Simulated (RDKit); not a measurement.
**Run report: C$_{2}$H$_{7}$FSi$_{2}$, geometry relaxation**

- system: C$_{2}$H$_{7}$FSi$_{2}$
- method: MMFF94 (RDKit 2026.09.1)

The geometry comes from this level: GFN2-xTB.

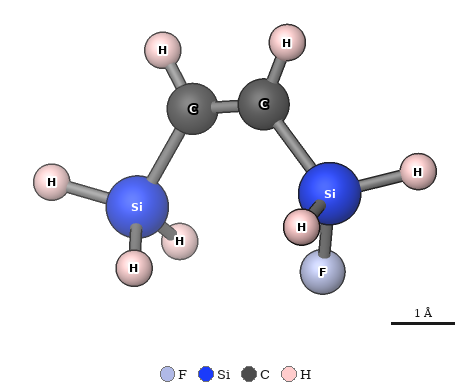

**Figure 1.** The structure as given in the input (ball-and-stick view, seen at a tilt). Bond lengths as drawn: C–C 1.33 Å, C–H 1.09 Å, C–Si 1.88 to 1.89 Å, F–Si 1.61 Å and H–Si 1.46 to 1.47 Å.

### Input (run.py)
```python
# MMFF94 minimise with RDKit
import json
import numpy as np
from rdkit import Chem
from rdkit.Chem import AllChem

m = Chem.MolFromMolFile("mol.sdf", removeHs=False)
symbols = [a.GetSymbol() for a in m.GetAtoms()]
start = m.GetConformer().GetPositions().copy()

props = AllChem.MMFFGetMoleculeProperties(m, mmffVariant="MMFF94")
ff = AllChem.MMFFGetMoleculeForceField(m, props)
e0 = ff.CalcEnergy()
print(f"start   E = {e0:.5f} kcal/mol")
path, flag, n = [], 1, 0
while flag and n < 2000:
    flag = ff.Minimize(maxIts=50, forceTol=0.0001)
    n += 50
    path.append((n, ff.CalcEnergy(), m.GetConformer().GetPositions().tolist()))
    print(f"{n:5d}   E = {path[-1][1]:.5f} kcal/mol")
print("converged" if flag == 0 else "iteration limit reached")
final = m.GetConformer().GetPositions()
for a, p in zip(symbols, final):
    print(f"{a:<2} {p[0]:11.5f} {p[1]:11.5f} {p[2]:11.5f}")
print(f"energy gained {e0 - path[-1][1]:.4f} kcal/mol")
json.dump(dict(symbols=symbols, start=start.tolist(), start_energy=e0, energy=path[-1][1], final=final.tolist(), path=path, success=flag == 0), open("results.json", "w"))
```

### File mol.sdf
```

     RDKit          3D

 12 11  0  0  0  0  0  0  0  0999 V2000
   -1.2826    1.2190   -1.2227 F   0  0  0  0  0  0  0  0  0  0  0  0
   -1.2290    1.3566    0.3836 Si  0  0  0  0  0  4  0  0  0  0  0  0
   -0.4858   -0.1934    1.1368 C   0  0  0  0  0  0  0  0  0  0  0  0
    0.4334   -0.9954    0.5991 C   0  0  0  0  0  0  0  0  0  0  0  0
    1.2625   -0.8039   -1.0857 Si  0  0  0  0  0  4  0  0  0  0  0  0
   -2.6272    1.4995    0.7702 H   0  0  0  0  0  0  0  0  0  0  0  0
   -0.4267    2.5506    0.6175 H   0  0  0  0  0  0  0  0  0  0  0  0
   -0.8626   -0.4412    2.1264 H   0  0  0  0  0  0  0  0  0  0  0  0
    0.7442   -1.8624    1.1767 H   0  0  0  0  0  0  0  0  0  0  0  0
    1.6681    0.5864   -1.2939 H   0  0  0  0  0  0  0  0  0  0  0  0
    0.3525   -1.2528   -2.1397 H   0  0  0  0  0  0  0  0  0  0  0  0
    2.4531   -1.6630   -1.0684 H   0  0  0  0  0  0  0  0  0  0  0  0
  2  1  1  0
  3  2  1  0
  4  3  2  0
  5  4  1  0
  6  2  1  0
  7  2  1  0
  8  3  1  0
  9  4  1  0
 10  5  1  0
 11  5  1  0
 12  5  1  0
M  END
$$$$
```

Launch command:
```bash
python run.py
```

### Log
```
start   E = 24.05298 kcal/mol
   50   E = 20.75623 kcal/mol
converged
F     -1.59703     1.16559    -1.18109
Si    -1.28989     1.37841     0.37787
C     -0.55635    -0.17967     1.02686
C      0.39891    -0.97820     0.51731
Si     1.36072    -0.83435    -1.04503
H     -2.55474     1.67603     1.09315
H     -0.33659     2.50266     0.54285
H     -1.00434    -0.45760     1.97626
H      0.68142    -1.86555     1.07686
H      1.73464     0.58275    -1.27893
H      0.56352    -1.34913    -2.18399
H      2.59963    -1.64093    -0.92223
energy gained 3.2968 kcal/mol
```

### Summary

```json
{"quantity": "outcome", "value": "converged"}
{"quantity": "total energy", "value": "0.033077 hartree"}
{"quantity": "hardware", "value": "1 thread of Arm Neoverse V1, 24 GiB of memory available, shared host"}
{"quantity": "peak memory", "value": "0.075 GiB"}
```

Timing: the RDKit run behind this (12 atoms in its input) took 0.2 s of wall time on one thread of Arm Neoverse V1. The machine was shared with other jobs, which can slow a run.
